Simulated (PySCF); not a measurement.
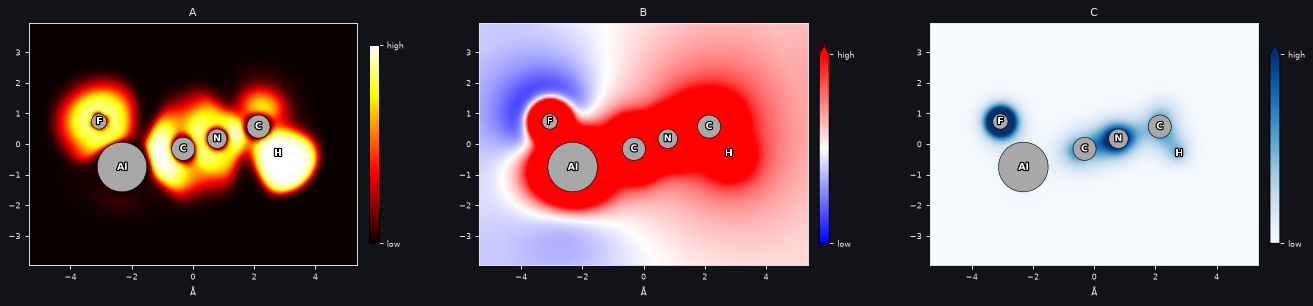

C₂H₃AlF₃N: 3 fields on the plane of atoms N3, C4 and H6, with unlabelled colour scales. Grey discs cover the atomic cores.

Geometry: PBE0-D3(BJ)/def2-SVP.

Method: PBE0/pcSseg-1 Al:pcSseg-2, SCF density, gas phase, non-relativistic in PySCF 2.14.0.

Q: The panels show electron density, electron localisation function and electrostatic potential in some order. Assign them.

A: Panel A: electron localisation function. Panel B: electrostatic potential (strongly positive close to the atoms, with negative regions outside electron-rich atoms). Panel C: electron density. From the grid: C–N (1.16 Å): ρ is about 3.4 e/Å³ halfway; the ELF peaks at about 0.85 between the atoms (a short, multiple covalent bond). Al–F (1.67 Å): ρ at the midpoint is about 0.88 e/Å³; the ELF peaks at about 0.85 in the valence shell of F, 0.5 Å from its nucleus, and is about 0.35 at the midpoint.

Time and hardware: the PBE0/pcSseg-1 Al:pcSseg-2 NMR shielding run behind this (10 atoms in its input) took 19 s of wall time on one thread of Arm Neoverse V1, with a peak memory of 0.88 GiB. The host was shared, so the time is rough.
